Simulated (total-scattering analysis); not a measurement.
# Acetonitrile: G(r) peak by peak

Acetonitrile at 300 K, in a periodic box of 96 atoms; ab initio molecular dynamics, DFT, revPBE-D3(BJ), Gaussian and plane waves, DZVP-MOLOPT-SR basis, GTH potentials, 300 Ry, CSVR thermostat, no spin, fixed volume, run in CP2K. The density is 0.78 g/cm³. All curves are averages over 0.6 ps. Such a short run of a small cell gives bond lengths well, but not slow rearrangements or the number of rare bonds. It starts from the last frame of a classical run.

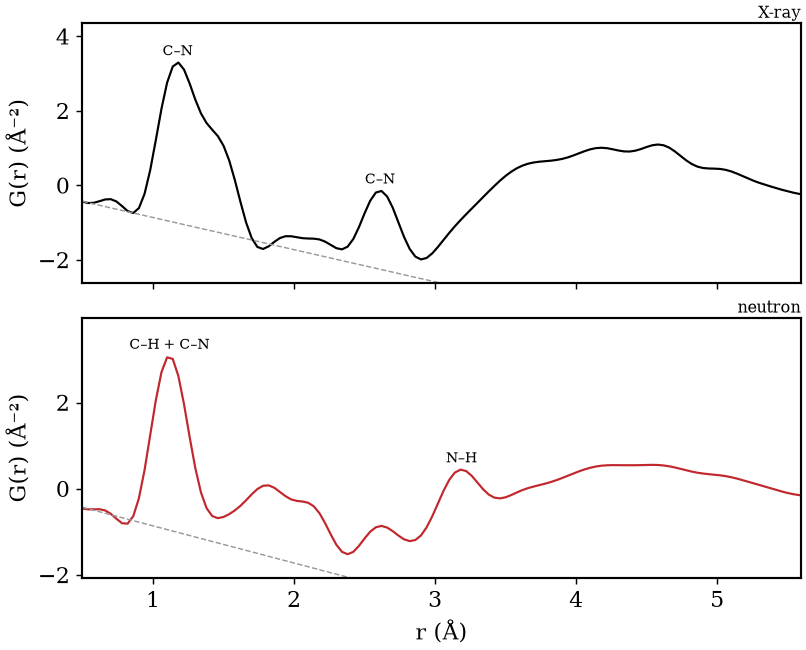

In the X-ray curve the peak at 1.17 Å comes mainly from C–N pairs and that at 2.61 Å from C–N pairs. In the neutron curve the peak at 1.12 Å comes mainly from C–H and C–N pairs together and that at 3.19 Å from N–H pairs. X-rays bring out C–N (35 % of their weight at Q = 0, 14 % for neutrons), neutrons H–H (22 % against 2 %). Hydrogen is taken as deuterium. The dashed line is −4πρ₀r, with 0.0687 atoms per Å³; G(r) runs along it at small r, where there are no pairs. The curves include the broadening of a measurement up to Q = 20 Å⁻¹ with a Lorch window.

Unless a measurement is named, the values are calculated.

Run time: 73 min on 8 MPI ranks of Arm Neoverse V1, shared host (CP2K, dynamics, revPBE-D3(BJ), H3C2N, 96 atoms, basis DZVP).
